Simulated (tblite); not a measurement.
Geometry relaxation, with input and output: C$_{5}$H$_{10}$SSi (part 1 of 2)

C$_{5}$H$_{10}$SSi, computed with GFN2-xTB geometry optimisation, gas phase (tblite 0.8.0).

It belongs to a series of runs on one base structure; here: constitutional isomer.

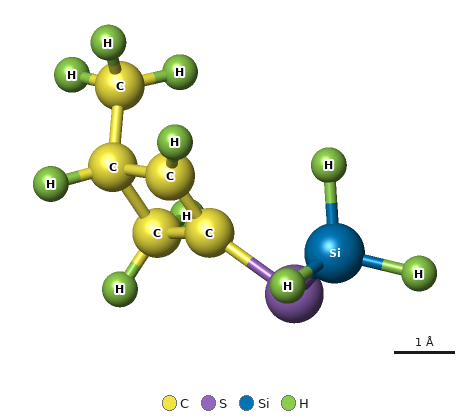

The structure as given in the input (ball-and-stick view, seen at a tilt). Bond lengths as drawn: C–C 1.30 to 1.49 Å, C–H 1.10 to 1.14 Å, C–S 1.81 Å, H–Si 1.47 to 1.48 Å and S–Si 2.14 Å.

Input file:
```
{"job": {"kind": "relax", "xc": "GFN2-xTB", "basis": "xTB"}, "charge": 0, "multiplicity": 1}
C     -2.298400     0.959600    -0.222500
C     -1.535200    -0.115200     0.472400
C     -0.105900     0.264600     0.563800
C      0.300100    -0.737700    -0.151300
S      1.904100    -1.349100    -0.717700
Si     3.367200     0.038000    -0.012800
C     -1.054200    -1.260400    -0.316000
H     -3.392900     0.766300    -0.185800
H     -2.143200     1.895800     0.359100
H     -1.933300     1.169900    -1.245500
H     -1.954700    -0.406600     1.467500
H      0.368900     1.125500     1.057200
H      4.560400    -0.037300    -0.866000
H      3.731400    -0.185400     1.393000
H      2.843300     1.416600    -0.128700
H     -1.236000    -2.260000     0.200600
H     -1.428600    -1.272800    -1.378200
```

The first line tells a small driver script what to run in tblite; the rest is the geometry in Å.

Hardware: 1 CPU thread, shared host.

Run as:
```bash
OMP_NUM_THREADS=1 python <driver script> task.json out
```

What the program printed:
```
step      E/eV     max force
  0    -564.42358    4.421
  1    -564.69137    3.197
  2    -564.78913    0.788
  3    -564.81918    0.535
  4    -564.86128    0.418
  5    -564.88014    0.300
  6    -564.89126    0.195
  7    -564.89853    0.185
  8    -564.90571    0.221
  9    -564.91297    0.286
 10    -564.91982    0.270
 11    -564.92530    0.163
 12    -564.92938    0.162
 13    -564.93269    0.188
 14    -564.93590    0.213
 15    -564.93885    0.188
 16    -564.94135    0.134
 17    -564.94347    0.100
 18    -564.94508    0.099
 19    -564.94618    0.092
 20    -564.94709    0.080
 21    -564.94797    0.077
 22    -564.94885    0.082
 23    -564.94970    0.074
 24    -564.95050    0.067
 25    -564.95138    0.076
 26    -564.95240    0.074
 27    -564.95339    0.064
 28    -564.95422    0.064
 29    -564.95494    0.082
 30    -564.95568    0.090
 31    -564.95652    0.083
 32    -564.95747    0.080
 33    -564.95844    0.077
 34    -564.95934    0.062
 35    -564.96009    0.060
 36    -564.96076    0.060
 37    -564.96154    0.069
 38    -564.96263    0.079
 39    -564.96409    0.096
 40    -564.96569    0.101
 41    -564.96706    0.104
 42    -564.96810    0.083
 43    -564.96898    0.059
 44    -564.96976    0.063
 45    -564.97034    0.059
 46    -564.97065    0.041
 47    -564.97080    0.077
 48    -564.97111    0.043
 49    -564.97138    0.030
 50    -564.97159    0.036
 51    -564.97176    0.038
 52    -564.97190    0.024
 53    -564.97200    0.022
 54    -564.97209    0.025
 55    -564.97221    0.046
 56    -564.97242    0.064
 57    -564.97272    0.069
 58    -564.97305    0.055
 59    -564.97335    0.051
 60    -564.97365    0.048
 61    -564.97402    0.066
 62    -564.97447    0.068
 63    -564.97484    0.047
 64    -564.97512    0.051
 65    -564.97543    0.046
 66    -564.97581    0.060
 67    -564.97619    0.045
 68    -564.97643    0.031
 69    -564.97654    0.024
 70    -564.97661    0.023
 71    -564.97668    0.017
 72    -564.97678    0.019
 73    -564.97684    0.022
 74    -564.97692    0.023
 75    -564.97699    0.021
 76    -564.97705    0.018
 77    -564.97709    0.018
 78    -564.97713    0.018
 79    -564.97717    0.016
 80    -564.97722    0.015
 81    -564.97725    0.012
 82    -564.97728    0.010
```

Trajectory as extended XYZ (Å, eV, eV/Å), 28 of the 83 frames kept, from step=0 to step=82:
```
17
Properties=species:S:1:pos:R:3:forces:R:3 step=0 energy=-564.42358
C    -2.2984    0.9596   -0.2225   -1.2230   1.3370   0.2260
C    -1.5352   -0.1152    0.4724   -0.5820   1.0740   1.8910
C    -0.1059    0.2646    0.5638    1.0190   2.9100   2.0720
C     0.3001   -0.7377   -0.1513    2.5820  -1.3220  -1.0750
S     1.9041   -1.3491   -0.7177   -0.8250   0.0380   0.0720
Si    3.3672    0.0380   -0.0128    0.2780   0.8740   0.2060
C    -1.0542   -1.2604   -0.3160   -1.1670  -3.7740  -1.9860
H    -3.3929    0.7663   -0.1858    0.6740   0.0740  -0.4460
H    -2.1432    1.8958    0.3591   -0.1650  -0.3980  -0.3760
H    -1.9333    1.1699   -1.2455   -0.3480  -0.4130   0.5480
H    -1.9547   -0.4066    1.4675   -0.0500   0.3570  -0.6830
H     0.3689    1.1255    1.0572   -0.1710  -0.5580  -0.3100
H     4.5604   -0.0373   -0.8660   -0.3330  -0.2460   0.0720
H     3.7314   -0.1854    1.3930   -0.1520  -0.1350  -0.1950
H     2.8433    1.4166   -0.1287   -0.0120  -0.3850  -0.0090
H    -1.2360   -2.2600    0.2006    0.1810   0.9090  -0.9430
H    -1.4286   -1.2728   -1.3782    0.2950  -0.3440   0.9370
17
Properties=species:S:1:pos:R:3:forces:R:3 step=3 energy=-564.81918
C    -2.3218    0.9871   -0.2120    0.0250  -0.0250   0.2050
C    -1.5281   -0.0966    0.4953    0.0810   0.1070   0.0680
C    -0.0797    0.2809    0.5835    0.2780   0.2970   0.3470
C     0.3325   -0.7436   -0.1539    0.2470  -0.2270  -0.0670
S     1.8885   -1.3479   -0.7173    0.0090   0.1000   0.0180
Si    3.3740    0.0628   -0.0069   -0.0260   0.1250   0.0380
C    -1.0588   -1.3096   -0.3404    0.1350   0.0680  -0.0360
H    -3.3833    0.7680   -0.2028   -0.0800  -0.0080  -0.2420
H    -2.1511    1.8967    0.3516   -0.1740   0.2990   0.0170
H    -1.9472    1.1550   -1.2259   -0.2060  -0.1890   0.1880
H    -1.9633   -0.3957    1.4566   -0.1120   0.2060  -0.1620
H     0.3769    1.1283    1.0594    0.1740  -0.0360   0.0090
H     4.5484   -0.0478   -0.8646   -0.1690  -0.2110  -0.0270
H     3.7255   -0.1912    1.3873   -0.1040  -0.1200  -0.0320
H     2.8400    1.4079   -0.1297   -0.1490   0.0570  -0.0370
H    -1.2339   -2.2528    0.1739    0.0280  -0.1280  -0.3650
H    -1.4257   -1.2894   -1.3651    0.0450  -0.3130   0.0770
17
Properties=species:S:1:pos:R:3:forces:R:3 step=6 energy=-564.89126
C    -2.3266    0.9946   -0.1862   -0.0100   0.0330  -0.1170
C    -1.5058   -0.0820    0.5018   -0.0770   0.0240   0.0560
C    -0.0471    0.2824    0.6066   -0.0950  -0.0070   0.0020
C     0.3530   -0.7466   -0.1430    0.0020   0.1040   0.0890
S     1.8950   -1.3378   -0.7182    0.1610  -0.0050  -0.0450
Si    3.3693    0.0820   -0.0015   -0.1200  -0.0450  -0.0240
C    -1.0385   -1.3017   -0.3401   -0.0450  -0.0140   0.0080
H    -3.3896    0.7660   -0.2332    0.0490  -0.0720   0.1310
H    -2.1786    1.9318    0.3503   -0.1650  -0.0220  -0.0330
H    -1.9733    1.1294   -1.2022    0.0780   0.0690  -0.1410
H    -1.9803   -0.3695    1.4414    0.0440   0.0010   0.0980
H     0.4109    1.1350    1.0690    0.1760  -0.0670   0.0490
H     4.5236   -0.0794   -0.8694   -0.0660  -0.1320  -0.0590
H     3.7099   -0.2088    1.3838   -0.0740  -0.0590   0.0490
H     2.8179    1.4164   -0.1350   -0.1040   0.0990  -0.0220
H    -1.2282   -2.2697    0.1242    0.1080   0.0200   0.0010
H    -1.4186   -1.3301   -1.3593    0.1380   0.0740  -0.0430
17
Properties=species:S:1:pos:R:3:forces:R:3 step=9 energy=-564.91297
C    -2.3281    0.9992   -0.1927    0.0060  -0.0400  -0.0410
C    -1.5071   -0.0737    0.5089    0.1010  -0.0140  -0.1040
C    -0.0451    0.2870    0.6180    0.0990  -0.0230  -0.0350
C     0.3613   -0.7395   -0.1313   -0.0710  -0.0620  -0.0480
S     1.9107   -1.3343   -0.7235   -0.2850   0.0050   0.0250
Si    3.3540    0.0865   -0.0015    0.0690   0.1440   0.0370
C    -1.0338   -1.2969   -0.3382    0.1430   0.1160   0.0480
H    -3.3864    0.7537   -0.2264   -0.0060  -0.0920   0.0150
H    -2.2119    1.9415    0.3442   -0.0430  -0.0520  -0.0680
H    -1.9720    1.1308   -1.2125    0.0110   0.0590   0.0270
H    -1.9800   -0.3595    1.4501    0.0290   0.0030   0.0480
H     0.4461    1.1249    1.0791    0.0070  -0.0750   0.0560
H     4.5029   -0.1096   -0.8781   -0.1160  -0.0460   0.0270
H     3.6922   -0.2228    1.3872   -0.0940   0.0170  -0.0630
H     2.7962    1.4302   -0.1398    0.0150  -0.1130   0.0050
H    -1.2106   -2.2734    0.1088    0.0470   0.0210   0.1060
H    -1.3954   -1.3319   -1.3635    0.0850   0.1520  -0.0360
17
Properties=species:S:1:pos:R:3:forces:R:3 step=12 energy=-564.92938
C    -2.3291    0.9960   -0.2025   -0.0040  -0.0670   0.0820
C    -1.4989   -0.0662    0.5096    0.0570   0.0350   0.0460
C    -0.0345    0.2896    0.6234    0.0420   0.0360   0.0200
C     0.3643   -0.7374   -0.1259    0.0580   0.0150  -0.0080
S     1.8956   -1.3302   -0.7254    0.0280   0.0030  -0.0100
Si    3.3441    0.0992    0.0007   -0.0840  -0.1330  -0.0370
C    -1.0211   -1.2873   -0.3355   -0.0540  -0.0340  -0.0370
H    -3.3830    0.7296   -0.2189    0.0040  -0.1040  -0.1230
H    -2.2444    1.9418    0.3308    0.0480  -0.0080  -0.0070
H    -1.9688    1.1407   -1.2201   -0.0580  -0.0170   0.0700
H    -1.9719   -0.3500    1.4585    0.0770   0.0440  -0.1300
H     0.4768    1.1069    1.0960   -0.0370   0.0110   0.0750
H     4.4726   -0.1406   -0.8834   -0.0120   0.0050  -0.0050
H     3.6651   -0.2317    1.3845   -0.0570   0.0430   0.0070
H     2.7788    1.4318   -0.1435    0.0070   0.0040  -0.0050
H    -1.1892   -2.2687    0.1098   -0.0210   0.0870   0.0320
H    -1.3635   -1.3115   -1.3691    0.0070   0.0800   0.0310
17
Properties=species:S:1:pos:R:3:forces:R:3 step=15 energy=-564.93885
C    -2.3309    0.9873   -0.1986   -0.0160   0.0610  -0.0520
C    -1.4840   -0.0580    0.5104   -0.0380   0.0160  -0.0240
C    -0.0210    0.2939    0.6278   -0.0200   0.0150   0.0020
C     0.3708   -0.7342   -0.1236    0.0310   0.0500   0.0340
S     1.8885   -1.3307   -0.7299    0.1090  -0.1210  -0.0930
Si    3.3288    0.0924   -0.0027   -0.0240  -0.0250  -0.0190
C    -1.0147   -1.2793   -0.3356    0.0380   0.0750   0.0130
H    -3.3799    0.6997   -0.2325    0.0440  -0.0680  -0.0220
H    -2.2567    1.9399    0.3230   -0.0250  -0.0210   0.0670
H    -1.9754    1.1428   -1.2137    0.0150  -0.0360  -0.0470
H    -1.9580   -0.3399    1.4505    0.0030  -0.0370   0.1060
H     0.4889    1.0996    1.1179    0.0020   0.0530   0.0610
H     4.4529   -0.1573   -0.8866    0.0300   0.0120  -0.0120
H     3.6403   -0.2300    1.3834   -0.0400   0.0280   0.0380
H     2.7712    1.4297   -0.1464    0.0120  -0.0170  -0.0160
H    -1.1816   -2.2557    0.1157   -0.0610   0.0210  -0.0190
H    -1.3464   -1.2883   -1.3702   -0.0620  -0.0050  -0.0160
17
Properties=species:S:1:pos:R:3:forces:R:3 step=18 energy=-564.94508
C    -2.3327    0.9859   -0.2014    0.0340  -0.0170  -0.0130
C    -1.4776   -0.0501    0.5113    0.0360   0.0000   0.0340
C    -0.0129    0.3012    0.6320    0.0400   0.0050   0.0030
C     0.3810   -0.7275   -0.1201    0.0010  -0.0180  -0.0270
S     1.8929   -1.3449   -0.7429   -0.0960   0.0040   0.0250
Si    3.3167    0.0830   -0.0074    0.0760   0.0270   0.0090
C    -1.0075   -1.2669   -0.3361    0.0200   0.0200  -0.0050
H    -3.3726    0.6699   -0.2447    0.0100   0.0050   0.0160
H    -2.2691    1.9356    0.3260   -0.0870  -0.0090   0.0230
H    -1.9769    1.1409   -1.2162    0.0470   0.0020  -0.0360
H    -1.9460   -0.3370    1.4555    0.0060  -0.0010   0.0330
H     0.4954    1.0998    1.1404   -0.0220   0.0000  -0.0040
H     4.4436   -0.1664   -0.8897    0.0330   0.0200   0.0180
H     3.6170   -0.2242    1.3869   -0.0410   0.0150  -0.0080
H     2.7678    1.4254   -0.1509    0.0030  -0.0480  -0.0310
H    -1.1841   -2.2413    0.1174   -0.0280   0.0200  -0.0570
H    -1.3419   -1.2713   -1.3712   -0.0320  -0.0240   0.0210
17
Properties=species:S:1:pos:R:3:forces:R:3 step=21 energy=-564.94797
C    -2.3297    0.9839   -0.2038    0.0020  -0.0170   0.0300
C    -1.4711   -0.0461    0.5157   -0.0020   0.0080   0.0050
C    -0.0056    0.3040    0.6342   -0.0170  -0.0110   0.0110
C     0.3849   -0.7248   -0.1207   -0.0300   0.0170  -0.0010
S     1.8875   -1.3504   -0.7460    0.0490   0.0510   0.0310
Si    3.3187    0.0800   -0.0094   -0.0230  -0.0460  -0.0210
C    -1.0035   -1.2592   -0.3367   -0.0560  -0.0250   0.0000
H    -3.3669    0.6570   -0.2486    0.0220  -0.0050  -0.0110
H    -2.2862    1.9321    0.3300   -0.0440  -0.0110  -0.0290
H    -1.9716    1.1400   -1.2202    0.0280   0.0160   0.0660
H    -1.9395   -0.3355    1.4617    0.0290   0.0290  -0.0350
H     0.4966    1.1009    1.1502    0.0160  -0.0010  -0.0150
H     4.4454   -0.1680   -0.8892    0.0600   0.0050   0.0070
H     3.6014   -0.2199    1.3886   -0.0170  -0.0010   0.0120
H     2.7662    1.4182   -0.1577   -0.0110  -0.0030  -0.0420
H    -1.1890   -2.2335    0.1106    0.0050  -0.0280  -0.0060
H    -1.3446   -1.2668   -1.3695   -0.0100   0.0230  -0.0030
17
Properties=species:S:1:pos:R:3:forces:R:3 step=24 energy=-564.95050
C    -2.3270    0.9798   -0.2022   -0.0450   0.0340   0.0070
C    -1.4646   -0.0413    0.5198   -0.0420  -0.0130  -0.0200
C    -0.0001    0.3058    0.6381   -0.0260  -0.0020  -0.0140
C     0.3846   -0.7210   -0.1219    0.0020  -0.0090   0.0070
S     1.8865   -1.3494   -0.7450    0.0220  -0.0390  -0.0330
Si    3.3192    0.0730   -0.0136    0.0220   0.0400   0.0080
C    -1.0055   -1.2537   -0.3370    0.0170  -0.0010   0.0060
H    -3.3587    0.6414   -0.2547   -0.0220  -0.0490  -0.0400
H    -2.3108    1.9279    0.3298    0.0150   0.0360   0.0140
H    -1.9613    1.1422   -1.2141    0.0240   0.0230   0.0420
H    -1.9292   -0.3296    1.4646   -0.0220  -0.0020   0.0450
H     0.5011    1.1009    1.1576    0.0310  -0.0080  -0.0250
H     4.4551   -0.1697   -0.8865    0.0180  -0.0060   0.0400
H     3.5820   -0.2158    1.3912    0.0030  -0.0030  -0.0050
H     2.7629    1.4093   -0.1717    0.0030  -0.0040  -0.0410
H    -1.1926   -2.2302    0.1034    0.0120  -0.0340   0.0250
H    -1.3484   -1.2575   -1.3687   -0.0120   0.0380  -0.0180
17
Properties=species:S:1:pos:R:3:forces:R:3 step=27 energy=-564.95339
C    -2.3309    0.9794   -0.1980    0.0030  -0.0140   0.0040
C    -1.4645   -0.0382    0.5240    0.0200  -0.0070   0.0510
C     0.0013    0.3073    0.6395    0.0300   0.0010  -0.0350
C     0.3842   -0.7189   -0.1229    0.0240  -0.0430  -0.0130
S     1.8893   -1.3525   -0.7476   -0.0630  -0.0100  -0.0060
Si    3.3233    0.0699   -0.0175    0.0030   0.0220   0.0120
C    -1.0082   -1.2504   -0.3370    0.0190   0.0080   0.0040
H    -3.3533    0.6170   -0.2690   -0.0270   0.0030  -0.0500
H    -2.3368    1.9286    0.3324    0.0020  -0.0030   0.0540
H    -1.9444    1.1500   -1.1993   -0.0090   0.0350  -0.0290
H    -1.9213   -0.3230    1.4739   -0.0390  -0.0220   0.0220
H     0.5105    1.0989    1.1591   -0.0090  -0.0280  -0.0410
H     4.4722   -0.1716   -0.8753   -0.0080  -0.0170   0.0530
H     3.5617   -0.2115    1.3936    0.0180   0.0060  -0.0150
H     2.7597    1.3994   -0.1963    0.0100   0.0260  -0.0340
H    -1.1945   -2.2317    0.0986    0.0130   0.0470  -0.0170
H    -1.3552   -1.2407   -1.3693    0.0150  -0.0030   0.0400
17
Properties=species:S:1:pos:R:3:forces:R:3 step=30 energy=-564.95568
C    -2.3337    0.9787   -0.1940    0.0280  -0.0120  -0.0030
C    -1.4639   -0.0379    0.5310    0.0060   0.0070  -0.0160
C     0.0035    0.3064    0.6350   -0.0040  -0.0080   0.0160
C     0.3847   -0.7222   -0.1249   -0.0200   0.0240   0.0040
S     1.8866   -1.3556   -0.7502    0.0360   0.0170  -0.0040
Si    3.3256    0.0707   -0.0190   -0.0710  -0.0240  -0.0160
C    -1.0090   -1.2479   -0.3355   -0.0250   0.0010   0.0160
H    -3.3525    0.6041   -0.2857    0.0460   0.0490  -0.0110
H    -2.3518    1.9272    0.3418   -0.0260  -0.0820   0.0280
H    -1.9344    1.1603   -1.1900   -0.0240   0.0230   0.0090
H    -1.9222   -0.3222    1.4827    0.0140  -0.0070  -0.0360
H     0.5154    1.0957    1.1520    0.0210   0.0230  -0.0090
H     4.4855   -0.1738   -0.8590   -0.0060  -0.0300   0.0280
H     3.5535   -0.2076    1.3936    0.0110   0.0140   0.0040
H     2.7605    1.3967   -0.2182    0.0150   0.0280  -0.0200
H    -1.1947   -2.2298    0.0944   -0.0080  -0.0100   0.0080
H    -1.3600   -1.2307   -1.3652    0.0070  -0.0130   0.0040
17
Properties=species:S:1:pos:R:3:forces:R:3 step=33 energy=-564.95844
C    -2.3323    0.9744   -0.1905   -0.0110   0.0290  -0.0110
C    -1.4591   -0.0349    0.5385   -0.0160  -0.0180  -0.0650
C     0.0097    0.3067    0.6342   -0.0120   0.0110   0.0390
C     0.3850   -0.7227   -0.1269   -0.0020   0.0240   0.0070
S     1.8848   -1.3584   -0.7561   -0.0040  -0.0120  -0.0190
Si    3.3158    0.0687   -0.0234    0.0250   0.0340   0.0090
C    -1.0109   -1.2422   -0.3314    0.0240  -0.0350  -0.0220
H    -3.3429    0.5886   -0.3109    0.0130  -0.0090   0.0220
H    -2.3822    1.9112    0.3601   -0.0030  -0.0090   0.0370
H    -1.9246    1.1790   -1.1783    0.0270   0.0250   0.0190
H    -1.9181   -0.3209    1.4890    0.0290   0.0070  -0.0250
H     0.5287    1.0940    1.1457    0.0190   0.0470   0.0110
H     4.4967   -0.1868   -0.8328   -0.0400  -0.0320   0.0150
H     3.5378   -0.1991    1.3934   -0.0220   0.0320  -0.0120
H     2.7622    1.3970   -0.2520    0.0250  -0.0120   0.0000
H    -1.1957   -2.2260    0.0898   -0.0300  -0.0580   0.0410
H    -1.3619   -1.2165   -1.3595   -0.0230  -0.0220  -0.0440
17
Properties=species:S:1:pos:R:3:forces:R:3 step=36 energy=-564.96076
C    -2.3321    0.9732   -0.1875   -0.0020   0.0030   0.0110
C    -1.4554   -0.0337    0.5389    0.0130  -0.0030   0.0110
C     0.0148    0.3083    0.6375    0.0060   0.0000  -0.0410
C     0.3854   -0.7202   -0.1282    0.0180  -0.0330  -0.0020
S     1.8826   -1.3613   -0.7633   -0.0140   0.0250   0.0130
Si    3.3096    0.0691   -0.0274    0.0190   0.0000   0.0050
C    -1.0108   -1.2418   -0.3312    0.0100  -0.0060  -0.0160
H    -3.3314    0.5702   -0.3334   -0.0240  -0.0300   0.0110
H    -2.4142    1.8945    0.3830    0.0170   0.0360   0.0260
H    -1.9096    1.2017   -1.1631    0.0290   0.0490   0.0090
H    -1.9092   -0.3182    1.4914   -0.0050  -0.0090  -0.0040
H     0.5427    1.0980    1.1412   -0.0500  -0.0160  -0.0130
H     4.5045   -0.2037   -0.8057   -0.0080  -0.0380  -0.0290
H     3.5170   -0.1853    1.3927   -0.0380   0.0370   0.0200
H     2.7671    1.3950   -0.2863    0.0130   0.0110   0.0060
H    -1.2009   -2.2281    0.0892    0.0040   0.0320  -0.0080
H    -1.3671   -1.2059   -1.3589    0.0120  -0.0590   0.0020
17
Properties=species:S:1:pos:R:3:forces:R:3 step=39 energy=-564.96409
C    -2.3322    0.9768   -0.1822    0.0180  -0.0010   0.0270
C    -1.4536   -0.0377    0.5335   -0.0090   0.0310   0.0250
C     0.0157    0.3071    0.6310   -0.0240  -0.0230  -0.0590
C     0.3859   -0.7251   -0.1302   -0.0290  -0.0040  -0.0200
S     1.8803   -1.3575   -0.7676    0.0960   0.0000   0.0010
Si    3.3083    0.0742   -0.0283   -0.0320  -0.0370  -0.0180
C    -1.0095   -1.2491   -0.3345   -0.0590   0.0490   0.0370
H    -3.3256    0.5611   -0.3490    0.0520   0.0420  -0.0040
H    -2.4282    1.8817    0.4169   -0.0060  -0.0340  -0.0460
H    -1.8925    1.2379   -1.1442   -0.0420   0.0160   0.0580
H    -1.9056   -0.3221    1.4864   -0.0110  -0.0220   0.0130
H     0.5406    1.1048    1.1258   -0.0450  -0.0390  -0.0090
H     4.5078   -0.2289   -0.7833    0.0360  -0.0360  -0.0630
H     3.4997   -0.1603    1.3952   -0.0470   0.0290   0.0620
H     2.7823    1.4003   -0.3133    0.0050   0.0280   0.0020
H    -1.2079   -2.2311    0.0933    0.0420   0.0360  -0.0160
H    -1.3725   -1.2202   -1.3607    0.0530  -0.0330   0.0110
```

The GFN2-xTB geometry optimisation behind this (17 atoms in its input) needed 0.54 s of wall time on one thread of Arm Neoverse V2, with a peak memory of 0.18 GiB. The machine was shared with other jobs, which can slow a run.
